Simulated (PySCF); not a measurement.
B₄H₇N₃

The calculation's input:

```
{"job": {"kind": "nmr", "xc": "PBE0", "basis": "pcSseg-1"}, "charge": 0, "multiplicity": 1}
B      2.193333     0.067366     0.829744
N      0.861669     0.025987     0.317013
B      0.201230    -1.249850     0.096171
N     -1.126638    -1.253397    -0.407536
B     -1.849347    -0.058279    -0.702936
N     -1.175116     1.179566    -0.477204
B      0.152043     1.259484     0.022153
H      2.727800     1.136139     1.011619
H      2.772009    -0.965504     1.073980
H      0.771619    -2.285476     0.337995
H     -1.581256    -2.145218    -0.555539
H     -2.981044    -0.093595    -1.124346
H     -1.663758     2.042158    -0.679217
H      0.680838     2.329715     0.199489
```

Launched as:

```sh
OMP_NUM_THREADS=1 python probes_run.py task.json out
```

Geometry: PBE0-D3(BJ)/def2-SVP.

The calculation used PBE0/pcSseg-1, SCF density, gas phase, non-relativistic in PySCF 2.14.0.

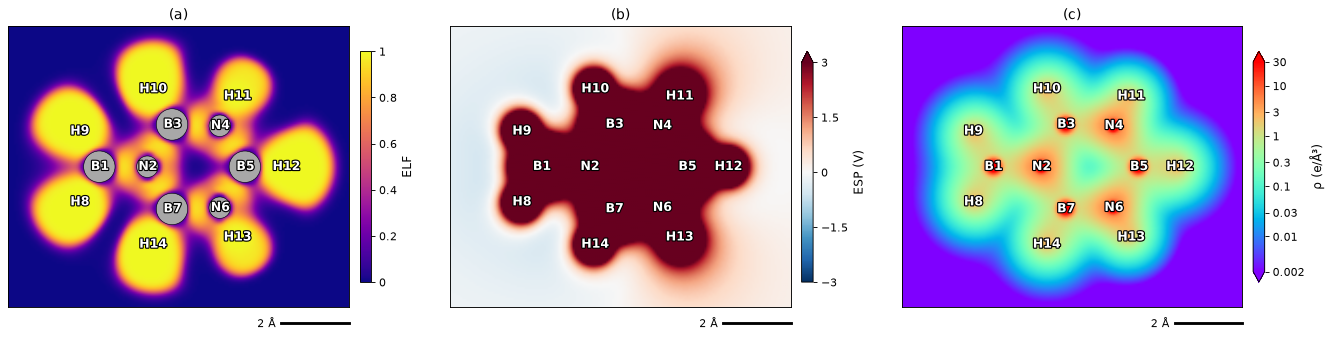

Figure 1. (a) ELF; (b) molecular electrostatic potential; (c) electron density on the molecular plane. Grey discs cover the atomic cores in the ELF map.

Question: What does the map show?

Answer:
- The section cuts through B, N and H sites.
- B–N (1.42 Å): ρ at the midpoint is about 1.9 e/Å³; the ELF peaks at about 0.95 between the atoms: a short, strongly polar bond.
- N–H (1.01 Å): the density is about 2.8 e/Å³ at the midpoint; the ELF climbs to about 1 towards the hydrogen, as it does in any bond to H; an ordinary covalent bond to hydrogen.
- B–H (1.21 Å): the density is about 1.3 e/Å³ at the midpoint; the ELF climbs to about 1 towards the hydrogen; a covalent bond by its length.
- In this plane, outside the dense part of the molecule, the potential is most negative (−0.5 V) near H8 and H9.

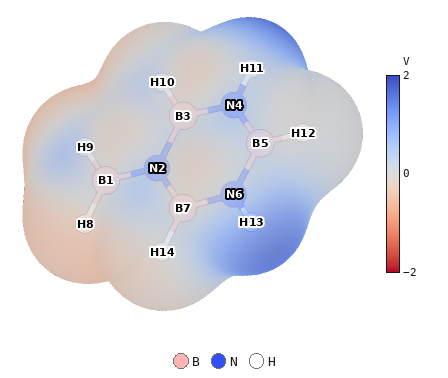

Figure 2. The electrostatic potential painted on the density surface at 0.001 e/bohr³, seen at a tilt; red is negative and blue positive.

Question: Describe the electrostatic potential map.

Answer: The most negative region (about −0.5 V) lies over H8 and H9, the most positive (about +1.6 V) over H11 and H13.

Question: How polar is the molecule by this calculation?

Answer: Its dipole moment is 2.05 D.

The PBE0/pcSseg-1 NMR shielding run behind this (14 atoms in its input) needed 19 s on one thread of Arm Neoverse V1, with a peak memory of 0.89 GiB. The host was shared, so the time is rough.
